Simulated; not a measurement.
**MgBe2 (built on the sites of a database entry of Ba2Cd): phonon inputs changed**

Aim: a phonon run on MgBe2 (built on the sites of a database entry of Ba2Cd) at the usual settings, then tests of other inputs against it.

Program: an electronic-structure code. Level of theory: DFT PBEsol, scalar-relativistic, plane waves, PAW. Results are calculated unless marked as measured.

The structure was built from a prototype and need not be the compound's stable phase.

### Step 1. The starting structure

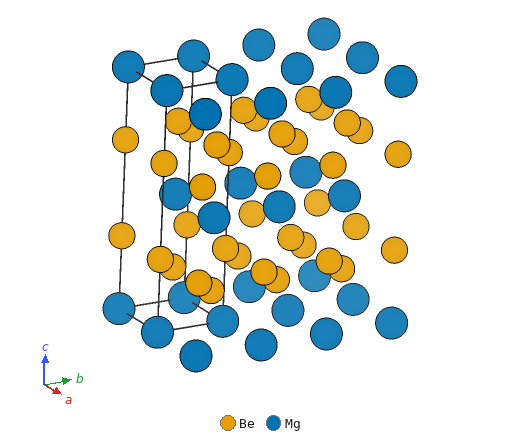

The starting structure, seen slightly off an axis (beryllium orange, magnesium blue). 2×3×1 cells are drawn. This picture shows the conventional cell, with its axes. Some periodic images of atoms are drawn too.

### Step 2. Linear response at the zone centre

The cell comes from relaxations at this level that are not shown. The zone centre comes first: it holds the modes that light can see, as far as symmetry allows. No field response is asked, since the mesh shows no gap.

Contents of input.yaml:

```yaml
crystal:
  lattice:
    - [-1.3868309658, 1.3868309658, 4.7111559481]
    - [1.3868309658, -1.3868309658, 4.7111559481]
    - [1.3868309658, 1.3868309658, -4.7111559481]
  atoms:
    - { symbol: Be, position: [0.3015106231, 0.3015106231, 0.0] }
    - { symbol: Be, position: [0.6984893769, 0.6984893769, 0.0] }
    - { symbol: Mg, position: [0.0, 0.0, 0.0] }
kpoints:
  mp_grid: { grid: [20, 20, 20] }
hamiltonian:
  xc: pbesol
scf:
  occupations: { method: methfessel_paxton, width: 0.15 }
output:
  eigenvalues: true
phonons:
  method: dfpt
```

Command:

```sh
> dft run input.yaml --threads 4 --pin off --max-ram 7168MiB --backend cpu --events-out ev --progress --plain --runs-dir out
```

Numbers of over 12 decimals in the logs are rounded to 6 here.

The program printed:

```text
zone centre: on kpoints.mp_grid the ground state, and the responses unless they are solved on pairs of k-points, stand on 1166 of the mesh's 8000 k-points, reduced under 4 symmetry operations, with k and −k counted as one. Each operation leaves every solved displacement unchanged or reverses it
Engine: dft, aarch64-unknown-linux-gnu
Pseudopotentials: kind: paw
Pseudopotential: Be, paw, valence charge 2, recommended cutoff 420 eV (normal), Be.paw
Pseudopotential: Mg, paw, valence charge 10, recommended cutoff 420 eV (normal), Mg.paw
Functional definition: PBEsol
  exchange = pbesol_x
  correlation = pbesol_c
Crystal: 3 atoms, lattice volume = 36.244 Å³
Basis set: ecut = 420 eV, 739 PW (Γ), exchange–correlation on 72×72×72 points (8 copies of the dense FFT grid, shifted against one another)
Bands: 11, of which v1, the nominal top of the filled ones, is band 7 counted from 1 (6 counted from 0)
Symmetry: 16 space group operations
k-points: 1166 of 8000 (irreducible under 4 space group operations, time reversal used)
Non-local potential: Be, projectors of the file, l = 0: 2, l = 1: 2, l = 2: 1
Non-local potential: Mg, projectors of the file, l = 0: 3, l = 1: 2, l = 2: 1
PAW form: soft (Blöchl's): semilocal exchange-correlation on the pseudo side does not see the compensation charge
PAW frozen core: Be, regenerated for the run's functional, and the local potential with it (the file was generated under x = pbe(κ = 0.804, μ = 0.219515), c = pbe(β = 0.066725))
PAW frozen core: Mg, regenerated for the run's functional, and the local potential with it (the file was generated under x = pbe(κ = 0.804, μ = 0.219515), c = pbe(β = 0.066725))
PAW one-centre angular grid: Be, 110 points (default); XC on 64 Gauss nodes
PAW one-centre angular grid: Mg, 110 points (default); XC on 64 Gauss nodes
Initial density: superposition of atomic densities (neutral atoms: chi_scale 0, normalization atom), corrected by the library's trained network
Initial wavefunctions: pseudopotential atomic-orbital guess
Functional: x = pbesol(κ = 0.804, μ = 0.123457), c = pbesol(β = 0.046)
SCF iter   1: F=—  HF=-2091.824627 eV  |F-HF|=—  |Δ(HF+E_count)|=         —  Δρ=2.67e-3  dr2=2.00e-3  ethr=1.77e-3  ⟨swp⟩=5.3  Hψ=80999  notcnv=0
preconditioner: auto → none  [metal: Δε(μ)=0.011 eV  Ē_g=8.169 eV  σ=0.150 eV  W_gap=0.06  n_scr=2 (ndim 8)  ℏωp=15.1 eV  f_vac=0.000  D(μ)=0.53/eV (n_scr^D=2)  sad-step TF]
SCF iter   2: F=—  HF=-2091.823612 eV  |F-HF|=—  |Δ(HF+E_count)|=   1.01e-3  S|Δr|=    0.00e0  Δρ=1.45e-3  dr2=7.46e-4  ethr=1.43e-5  ⟨swp⟩=1.9  Hψ=27982  notcnv=0
SCF iter   3: F=—  HF=-2091.823351 eV  |F-HF|=—  |Δ(HF+E_count)|=   2.61e-4  S|Δr|=    0.00e0  Δρ=1.51e-4  dr2=8.88e-6  ethr=5.33e-6  ⟨swp⟩=2.7  Hψ=21356  notcnv=0
SCF iter   4: F=—  HF=-2091.823348 eV  |F-HF|=—  |Δ(HF+E_count)|=   2.73e-6  S|Δr|=    0.00e0  Δρ=5.40e-5  dr2=4.43e-6  ethr=6.34e-8  ⟨swp⟩=2.1  Hψ=20894  notcnv=0
SCF iter   5: F=—  HF=-2091.823348 eV  |F-HF|=—  |Δ(HF+E_count)|=   4.86e-7  S|Δr|=    0.00e0  Δρ=1.23e-5  dr2=3.79e-8  ethr=3.17e-8  ⟨swp⟩=1.9  Hψ=14908  notcnv=0
SCF iter   6: F=—  HF=-2091.823348 eV  |F-HF|=—  |Δ(HF+E_count)|=   1.13e-7  S|Δr|=    0.00e0  Δρ=2.66e-6  dr2=9.06e-10  ethr=2.71e-10  ⟨swp⟩=2.0  Hψ=19699  notcnv=0
SCF iter   7: F=-2091.823348 eV  HF=-2091.823348 eV  |F-HF|=1.00e-11  |Δ(HF+E_count)|=   1.01e-9  S|Δr|=    0.00e0  Δρ=1.90e-7  dr2=6.24e-12  ethr=1.00e-12  ⟨swp⟩=4.5  Hψ=59257  notcnv=0
SCF 1 converged in 7 iterations: F = -2091.823348 eV  dr2 = 6.24e-12
  greatest PAW one-centre occupation: 1.000 electrons in one spin orbital (limit 2), on the Mg atom at site 2 (counted from 0), in its partial waves of l = 0
DFPT response loops at Γ: preconditioner auto → Kerker (q_TF=auto, 2.328 Å⁻¹) (partly filled bands, converged f_vac=0.000); β = 1.00, the filter's whole step (`scf.mixing.beta` (0.50) is not read by the response loops under this deck's `scf.mixing.preconditioner`; to damp them name `kerker` or `kerker_dos`, under which they read `scf.mixing.beta`, and type it under 1.00, their step now; both keys bind the ground state too); Broyden in place of MSR1
SCF converged after 7 iterations
Stability not checked: this state was not tested for a lower state beside it, because cold or Methfessel-Paxton smearing, or corrected tetrahedra, fill the levels in a way that the test cannot read (fill_not_monotonic; see scf.lower_state_search)
Free energy (F): -2091.823348 eV
Harris-Foulkes:  -2091.823348 eV  (|F-HF|=1.00e-11)
Internal energy: -2091.824058 eV  (E = F + TS)
E sigma→0 (E₀):  -2091.823525 eV
Entropy (-TS):   0.000710 eV (0.237 meV/atom)
Fermi energy:    7.247060 eV
--- Per-component energies (eV) ---
  E_band       = -326.671792
  E_kinetic    = 114.551655
  E_local      = -1716.523373  (includes V_loc(G=0)·N_el)
  E_nonlocal   = 104.908277
  E_hartree    = 637.902112
  E_xc         = -66.986943
  E_vxc        = -77.630749  (∫ρ·V_xc dr)
  E_paw        = -394.790339  (= ΣΔE_a)
  E_vpaw       = -27.781760  (= ΣTr[D̂ρ^β])
  E_aug_tail   = -0.000003  (compensation charges beyond the density's cutoff)
  E_ewald      = -770.963369
  E_core_change = 0.077925  (= ΣΔE_core)
  E_smearing   = 0.000710  (= −TS)
  E_closure    = -0.000000  (closes the sum)
  Σ components = -2091.823348   (vs F -2091.823348, Δ=0.00e0)
--- Band table (eV; the first three rows and the last of 1166) ---
  k-point 0: bands = [... 3 lower, -35.0123, -2.1458, 3.4601, 4.1044, 11.9099, 11.9099, 16.7557, 17.2819]
  k-point 1: bands = [... 3 lower, -35.0140, -2.0636, 3.5376, 4.1819, 11.4196, 11.8050, 15.4356, 16.7066]
  k-point 2: bands = [... 3 lower, -35.0190, -1.8176, 3.7700, 4.4125, 10.3588, 11.5282, 14.0211, 15.6652]
  k-point 1165: bands = [... 3 lower, -35.0123, -1.0629, -0.1746, 9.9741, 11.7292, 11.7292, 11.8205, 15.4962]
--- Phonons (Γ-DFPT): 4 representative perturbations + reference, on 1166 of 8000 k-points (Σ response iterations 11) ---
  k mesh reduced under 4 symmetry operations, with k and −k counted as one. Each operation leaves every solved displacement unchanged or reverses it
  ASR residual: 1.023e-4 → 0.000e0 eV/Å²; symmetrization residual: 9.921e-7 eV/Å²
  ASR residual per site (eV/Å²): 3.65e-5 3.65e-5 1.02e-4
  Γ frequencies (cm⁻¹): 0.00 0.00 0.00 269.08 269.08 357.88 497.45 562.23 562.23
  non-analytic LO–TO correction: not included (Born effective charges unavailable; polar crystals: no LO–TO splitting at Γ)
```

Wall time 61 s (4 threads of Arm Neoverse V2, shared host); peak memory 1.6 GiB.

Numbers from this step:

| Property | Result |
| --- | --- |
| volume per atom | 12.08 Å³ |
| gap on the k-mesh | 0 eV |
| sum-rule residual before enforcement | 1.02e-4 eV/Å² |
| point group | 4/mmm |
| highest optical mode at the zone centre (no LO-TO term) | 562.2 cm⁻¹ |
| lowest optical zone-centre mode | 269.1 cm⁻¹ |

Patterns of degenerate modes are one choice out of their space. Modes at Γ, with each element's share of the kinetic energy:

| mode | frequency (cm⁻¹) | symmetry | Be % | Mg % |
| --- | --- | --- | --- | --- |
| 1 | 0.0 | acoustic | 43 | 57 |
| 2 | 0.0 | acoustic | 43 | 57 |
| 3 | 0.0 | acoustic | 43 | 57 |
| 4 | 269.1 | Eu | 57 | 43 |
| 5 | 269.1 | Eu | 57 | 43 |
| 6 | 357.9 | A2u | 57 | 43 |
| 7 | 497.4 | A1g | 100 | 0 |
| 8 | 562.2 | Eg | 100 | 0 |
| 9 | 562.2 | Eg | 100 | 0 |

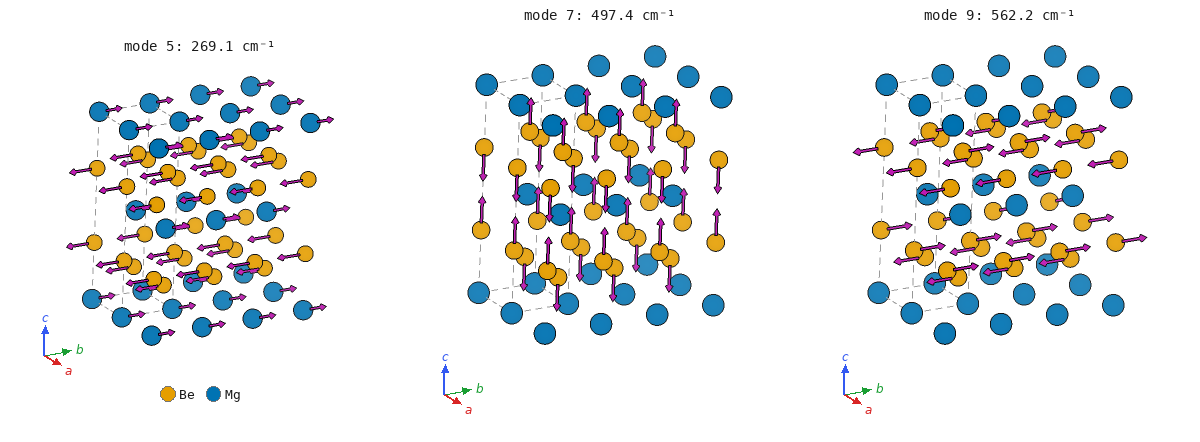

Displacement patterns of modes 5, 7 and 9 at Γ; arrows are exaggerated. 2×3×1 conventional cells are drawn. Some periodic images of atoms are drawn too.

Before it was imposed, the acoustic sum rule was missed by 1.0e-4 eV/Å². Small misses are needed for a sound result but don't prove that mesh and cutoff are converged. The lowest optical mode is real, 269 cm⁻¹.

### Step 3. Phonons on a q mesh

Stability and thermal properties need the whole zone. Linear response on a 2×2×2 q mesh gives force constants as far as a supercell of that size would.

Edit input.yaml of step 2 so:

```diff
@@ -19 +19,10 @@
   method: dfpt
+  qmesh: [2, 2, 2]
+  temperatures: { t_max: 1000, t_step: 50 }
+  qpath:
+    path:
+      - [[0.0, 0.0, 0.0], [0.0, 0.0, 0.5], [0.25, 0.25, 0.25], [0.0, 0.5, 0.0], [0.0, 0.0, 0.0], [0.5, 0.5, -0.5], [0.27166367, 0.72833633, -0.27166367]]
+      - [[-0.27166367, 0.27166367, 0.27166367], [0.0, 0.0, 0.0]]
+      - [[0.0, 0.0, 0.5], [-0.04332735, 0.04332735, 0.5]]
+      - [[0.5, 0.5, -0.04332735], [0.5, 0.5, -0.5]]
+    npoints: 10
```

The program printed:

```text
Warning: phonons: the dynamical matrix that this run interpolates holds no multipole term above the dipole-dipole one, and a site of this crystal is no centre of inversion, so its interpolated transverse optical and acoustic branches and sound speeds can stay off near Gamma, and the density of states and the thermodynamics with them. What a run solves at a wave vector of phonons.qpoints, Gamma apart, where the deck admits one, is free of this, and under fd what a larger phonons.supercell samples
[...]
Crystal: 3 atoms, lattice volume = 36.244 Å³
Basis set: ecut = 420 eV, 739 PW (Γ), exchange–correlation on 72×72×72 points (8 copies of the dense FFT grid, shifted against one another)
Bands: 11, of which v1, the nominal top of the filled ones, is band 7 counted from 1 (6 counted from 0)
Symmetry: 16 space group operations
k-points: 641 of 8000
[...]
SCF iter   1: F=—  HF=-2091.824628 eV  |F-HF|=—  |Δ(HF+E_count)|=         —  Δρ=2.67e-3  dr2=2.00e-3  ethr=1.77e-3  ⟨swp⟩=5.3  Hψ=44436  notcnv=0
[...]
SCF iter   7: F=-2091.823348 eV  HF=-2091.823348 eV  |F-HF|=1.09e-11  |Δ(HF+E_count)|=   1.10e-9  S|Δr|=    0.00e0  Δρ=1.97e-7  dr2=6.64e-12  ethr=1.00e-12  ⟨swp⟩=4.5  Hψ=32529  notcnv=0
SCF 1 converged in 7 iterations: F = -2091.823348 eV  dr2 = 6.64e-12
[...]
iter 1 solved again at ethr=8.95e-9 eV; its pass at ethr=3.10e-3 eV (dr2=1.25e-6 eV) is discarded
SCF iter   1: F=—  HF=-2091.823348 eV  |F-HF|=—  |Δ(HF+E_count)|=         —  Δρ=1.87e-7  dr2=6.51e-12  ethr=8.95e-9  ⟨swp⟩=3.6  Hψ=67046  notcnv=0
eigensolver tolerance schedule: the retry pair's looser diagonalisation over-reported the residual by 192435.44 of it (diagonalisation noise at 1.25 of the residual, at the tolerance the schedule requests for it); recorded, not acted on — ethr = c·dr2/N_el stays at c = 1.0e-1
[...]
SCF iter   2: F=-2091.823348 eV  HF=-2091.823348 eV  |F-HF|=2.73e-12  |Δ(HF+E_count)|=   5.28e-9  S|Δr|=    0.00e0  Δρ=1.11e-7  dr2=2.96e-12  ethr=1.00e-12  ⟨swp⟩=4.7  Hψ=26863  notcnv=0
SCF 2 converged in 2 iterations: F = -2091.823348 eV  dr2 = 2.96e-12
phonons: the bands overlap, so this run is a metal and interpolates without the dipole-dipole term. If the crystal is really an insulator or semiconductor, its LO-TO splitting is missing
NSCF: frozen V_eff on 641 k-points
[...]
DFPT response loops at q = (0, 0, 0) (fractional): preconditioner auto → Kerker (q_TF=auto, 2.328 Å⁻¹) (partly filled bands, converged f_vac=0.000); β = 1.00, the filter's whole step (`scf.mixing.beta` (0.50) is not read by the response loops under this deck's `scf.mixing.preconditioner`; to damp them name `kerker` or `kerker_dos`, under which they read `scf.mixing.beta`, and type it under 1.00, their step now; both keys bind the ground state too); Broyden in place of MSR1
[...]
SCF converged after 7 iterations
[...]
Free energy (F): -2091.823348 eV
[...]
Internal energy: -2091.824058 eV  (E = F + TS)
E sigma→0 (E₀):  -2091.823525 eV
Entropy (-TS):   0.000710 eV (0.237 meV/atom)
Fermi energy:    7.247060 eV
[...]
--- Band table (eV; the first three rows and the last of 641) ---
  k-point 0: bands = [... 3 lower, -35.0123, -2.1458, 3.4601, 4.1044, 11.9099, 11.9099, 16.7557, 17.2819]
  k-point 1: bands = [... 3 lower, -35.0140, -2.0636, 3.5376, 4.1819, 11.4196, 11.8050, 15.4356, 16.7066]
  k-point 2: bands = [... 3 lower, -35.0190, -1.8176, 3.7700, 4.4125, 10.3588, 11.5282, 14.0211, 15.6652]
  k-point 640: bands = [... 3 lower, -35.0123, -1.0629, -0.1746, 9.9741, 11.7292, 11.7292, 11.8205, 15.4962]
--- Phonons (Γ-DFPT): 4 representative perturbations + reference (Σ response iterations 11) ---
  ASR residual: 1.188e-4 → 0.000e0 eV/Å²; symmetrization residual: 9.813e-7 eV/Å²
  ASR residual per site (eV/Å²): 3.76e-5 3.76e-5 1.19e-4
  Γ frequencies (cm⁻¹): 0.00 0.00 0.00 269.08 269.08 357.88 497.45 562.23 562.23
--- Phonons (arbitrary-q DFPT): 4 irreducible q on the 2×2×2 mesh ---
  q = [0.0000, 0.0000, 0.0000] (star 1, of the zone-centre solve; hermiticity 3.31e-7, symmetrization 4.84e-14): 0.00 0.00 0.00 269.08 269.08 357.88 497.45 562.23 562.23
  q = [0.0000, 0.0000, -0.5000] (star 2, 4 solved perturbations in 6556 linear systems a pass and spin channel, the states on 2112 of 8000 k-point pairs; hermiticity 1.11e-7, symmetrization 4.49e-13): -205.15 -194.55 202.87 350.51 365.60 394.78 406.49 522.15 528.00
  q = [0.0000, -0.5000, 0.0000] (star 4, 6 solved perturbations on 2112 of 8000 k-point pairs; hermiticity 1.32e-7, symmetrization 2.32e-9): -71.14 134.60 183.05 236.58 365.72 470.17 479.21 488.99 495.83
[...]
sum rule: each row above includes the acoustic sum rule's correction from the zone centre's row sums; it moved no ω² by more than (1.15 cm⁻¹)²
  mesh force constants: q→R imaginary residual 6.98e-18; ASR residual 1.188e-4 → 0.000e0 eV/Å²; symmetrization residual 2.442e-15 eV/Å²
  interpolated dispersion: 94 rows × 9 modes
  density of states and harmonic sums: on the 24×24×32 q-mesh, interpolated from the force constants of a 2×2×2 supercell (no non-analytic term)
  largest difference from the sums on the solved wave vectors: F 1.15e-1 eV, S 1.74e-4 and C_V 5.99e-5 eV/K
  zero-point energy: 0.176271 eV/cell   skipped modes (ω ≤ 0): 2671, of them read as no rigid motion or as one in doubt: 2668 (6.889e-1 modes/cell left out, lowest -205.15 cm⁻¹)   left out of the sums: 7.66e-2 of the cell's modes: C_V's classical limit lies that fraction below 3 k_B per atom; for a crystal, a wire or a layer, F and S can be off by more, and a phonons.interpolated_qmesh denser along its periods is the remedy for the sampling
```

The job ended after 5.4 min (4 threads; peak memory 2.2 GiB).

Numbers from this step:

```yaml
sum_rule_residual_before_enforcement: 1.19e-4 eV/Å²
lowest_frequency_on_the_path: -205.1 cm⁻¹
highest_frequency_on_the_path_or_at_a_solved_wavevector: 567.2 cm⁻¹
lowest_mode_on_the_q_mesh_acoustic_modes_at_gamma_apart: -205.2 cm⁻¹
```

Frequencies (cm⁻¹) solved at each irreducible wavevector; negative means imaginary. Frequencies by wavevector, by row:

| q in reciprocal lattice units | star | mode 1 | mode 2 | mode 3 | mode 4 | mode 5 | mode 6 | mode 7 | mode 8 | mode 9 |
| --- | --- | --- | --- | --- | --- | --- | --- | --- | --- | --- |
| 0 0 0 | 1 | 0 | 0 | 0 | 269.1 | 269.1 | 357.9 | 497.4 | 562.2 | 562.2 |
| 0 0 -0.5 | 2 | -205.2 | -194.6 | 202.9 | 350.5 | 365.6 | 394.8 | 406.5 | 522.1 | 528 |
| 0 -0.5 0 | 4 | -71.1 | 134.6 | 183.1 | 236.6 | 365.7 | 470.2 | 479.2 | 489 | 495.8 |
| -0.5 -0.5 -0.5 | 1 | 168.9 | 168.9 | 218.4 | 218.4 | 224.7 | 267.1 | 402.5 | 567.2 | 567.2 |

Symmetry leaves 4 wavevectors to solve. The lowest mode among them, the acoustic zeros apart, lies at q = (0, 0, -0.5) and is imaginary, 205.2i cm⁻¹, so the energy falls along it.

[end of part 1 of 2]

[Logs are printed without paths, hosts, clocks, repeated set-up lines and the standing remarks that a program may print on its own settings, such as how far it seeks lower states.]

[Hosts, paths, dates, database ids (printed as entryN), source tags and the programs' standing remarks are cut or masked in the printed files.]
